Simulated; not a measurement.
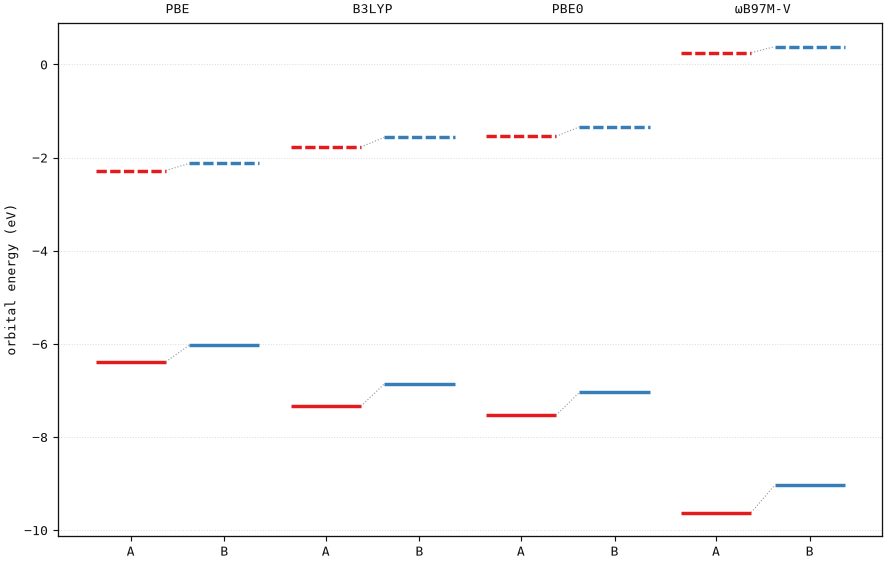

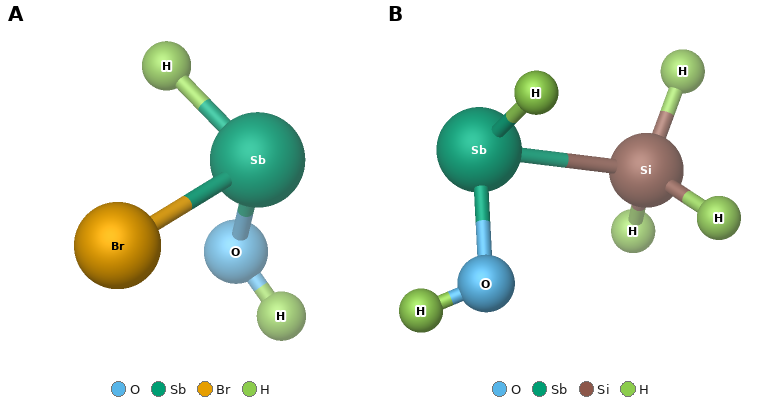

One change: A, SbH₂OBr (SMILES [OH][SbH][Br]), becomes B, SiSbH₅O (SMILES [OH][SbH][SiH3]). Br on Sb is replaced by SiH₃. HOMO (solid) and LUMO (dashed) computed in def2-TZVPP at PBE0-D4/def2-TZVP geometries, both minima by their frequencies, gas phase. Empty levels above zero depend strongly on the basis.

Question: What does the change do to HOMO and LUMO?

Answer: PBE: the HOMO rises by 0.36 eV, the LUMO rises by 0.15 eV, and the separation goes from 4.11 to 3.90 eV. B3LYP: the HOMO rises by 0.48 eV, the LUMO rises by 0.21 eV, and the separation goes from 5.56 to 5.30 eV. PBE0: the HOMO rises by 0.49 eV, the LUMO rises by 0.20 eV, and the separation goes from 5.99 to 5.70 eV. ωB97M-V: the HOMO rises by 0.58 eV, the LUMO rises by 0.13 eV, and the separation goes from 9.87 to 9.42 eV.

Question: Do the functionals agree on the effect?

Answer: They agree on the direction for both levels; the HOMO shift lies between 0.36 and 0.58 eV and the LUMO shift between 0.13 and 0.21 eV, while the separations themselves differ by up to 5.8 eV between functionals.

Note: core potentials past krypton; spin-orbit coupling is left out, and with Sb it can shift these values.
